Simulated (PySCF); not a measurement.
# doublet NO2F+ at 6 levels

Aim: a comparison of 6 runs (UHF/3-21G, UB3LYP/6-31G*, U-wB97M-V/cc-pVTZ, UB2PLYP/cc-pVTZ, UBHLYP/cc-pVTZ, USVWN5/cc-pVTZ) of doublet NO2F+. 

The results are computed with PySCF 2.14.0.

4 further runs of the same task are left out: 1 that didn't finish, 3 set aside as unsound or not needed. Runs told in other sessions of the task aren't counted.

## Step 1: Starting point

The species is NO2F+ (4 atoms), meant as a doublet with charge +1. As SMILES of the parent species, `O=[N+]([O-])F`. Geometry: relaxed at GFN2-xTB. That shape belongs to the parent species and isn't relaxed for this state.

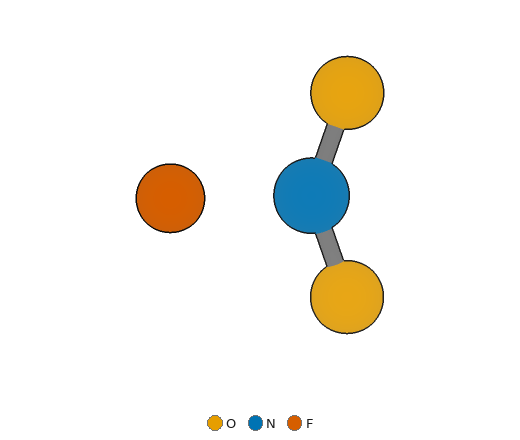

The structure, seen from a chosen angle (oxygen amber, nitrogen blue, fluorine orange).

## Step 2: A single-point energy at UHF/3-21G (run 1)

geometry.xyz reads:

```xyz
4
FNO2
O      0.188740     0.465950     1.115660
N      0.109710    -0.098240     0.122020
O      0.475520    -1.064170    -0.373030
F     -0.773970     0.696460    -0.864650
```

calc.py reads:

```python
from pyscf import gto

mol = gto.M(
    atom='geometry.xyz',
    charge=1,
    spin=1,
    basis='3-21g',
    max_memory=1860,
    verbose=3,
)

mf = mol.UHF()
mf.conv_tol = 1e-10
mf.kernel()
if not mf.converged:
    mf = mf.newton().run(mf.mo_coeff, mf.mo_occ)

e_final = mf.e_tot
print(f'total energy: {e_final:.8f} hartree')
```

The run is started by

```bash
OMP_NUM_THREADS=1 python calc.py
```

Log:

```text
converged SCF energy = -301.191275218626  <S^2> = 1.3220424  2S+1 = 2.5076223
total energy: -301.19127522 hartree
```

Run time: 1.4 s. Hardware: 1 thread of Intel Xeon Platinum 8488C (Sapphire Rapids), shared host; peak memory 0.12 GiB.

## Step 3: A single-point energy at UB3LYP/6-31G(d) (spherical functions) (run 2)

job.py reads:

```python
from pyscf import gto, dft

system = gto.M(
    atom=[
    ('O', (0.188740, 0.465950, 1.115660)),
    ('N', (0.109710, -0.098240, 0.122020)),
    ('O', (0.475520, -1.064170, -0.373030)),
    ('F', (-0.773970, 0.696460, -0.864650)),
],
    max_memory=1860,
    verbose=3,
    spin=1,
    basis='6-31g*',
    charge=1,
)

ks = dft.UKS(system, xc='b3lyp')
ks.grids.level = 5
ks.conv_tol = 1e-10
ks.kernel()
if not ks.converged:
    ks = ks.newton().run(ks.mo_coeff, ks.mo_occ)

etot = ks.e_tot
print('E(%s) = %.9f' % ('B3LYP', etot))
```

The run is started by

```bash
OMP_NUM_THREADS=1 python job.py
```

Log:

```text
converged SCF energy = -304.378292506561  <S^2> = 0.76160726  2S+1 = 2.0115738
E(B3LYP) = -304.378292507
```

Run time: 18 s. Hardware: 1 thread of Intel Xeon Platinum 8488C (Sapphire Rapids), shared host; peak memory 0.31 GiB.

Runs 3 to 5 aren't shown in full; the table further down has their settings and results.

## Step 4: A single-point energy at USVWN5/cc-pVTZ (run 6)

run.py reads:

```python
from pyscf import gto, dft

molecule = gto.M(
    atom='''
O      0.188740     0.465950     1.115660
N      0.109710    -0.098240     0.122020
O      0.475520    -1.064170    -0.373030
F     -0.773970     0.696460    -0.864650
''',
    spin=1,
    charge=1,
    basis='cc-pvtz',
    max_memory=1860,
    verbose=3,
)

myscf = dft.UKS(molecule)
myscf.xc = 'svwn'
myscf.conv_tol = 1e-10
myscf.grids.level = 5
myscf.kernel()
if not myscf.converged:
    myscf = myscf.newton().run(myscf.mo_coeff, myscf.mo_occ)

etot = myscf.e_tot
print('E = %.10f Eh' % etot)
```

The run is started by

```bash
OMP_NUM_THREADS=1 python run.py
```

Log:

```text
converged SCF energy = -302.448951069795  <S^2> = 0.75237864  2S+1 = 2.0023772
E = -302.4489510698 Eh
```

It took 14 s on 1 thread of Intel Xeon Platinum 8488C (Sapphire Rapids), shared host; peak memory 0.45 GiB.

## Step 5: All runs side by side

| run | level | integration grid | nlc grid | energy (Eh) | HOMO energy (eV) | LUMO energy (eV) | ⟨S²⟩ | wall time |
| --- | --- | --- | --- | --- | --- | --- | --- | --- |
| 1 | UHF/3-21G | – | – | -301.191275 | -23.29 | -11.01 | 1.322 | 1.4 s |
| 2 | UB3LYP/6-31G* (spherical functions) | 5 | – | -304.378293 | -19.75 | -16.79 | 0.762 | 18 s |
| 3 | U-wB97M-V/cc-pVTZ | 5 | 1 | -304.423516 | -22.18 | -14.47 | 0.766 | 2.8 min |
| 4 | UB2PLYP/cc-pVTZ | 5 | – | -304.321864 | -20.76 | -14.93 | 0.883 | 63 s |
| 5 | UBHLYP/cc-pVTZ | 5 | – | -304.323035 | -20.90 | -15.47 | 0.854 | 78 s |
| 6 | USVWN5/cc-pVTZ | 5 | – | -302.448951 | -18.85 | -17.79 | 0.752 | 14 s |

## Step 6: Summary of results

| quantity | value |
| --- | --- |
| run 6: total energy | -302.44895 Eh |
| run 6: HOMO energy (highest over α and β) | -18.85 eV |
| run 6: LUMO energy (lowest over α and β) | -17.79 eV |
| run 6: ⟨S²⟩ | 0.752 |

What this shows: Totals of different functionals can't be ranked against each other. Spin contamination of the reference: run 1 ⟨S²⟩ = 1.32, run 4 ⟨S²⟩ = 0.88, run 5 ⟨S²⟩ = 0.85. All runs together took 5.7 min, the longest 2.8 min.
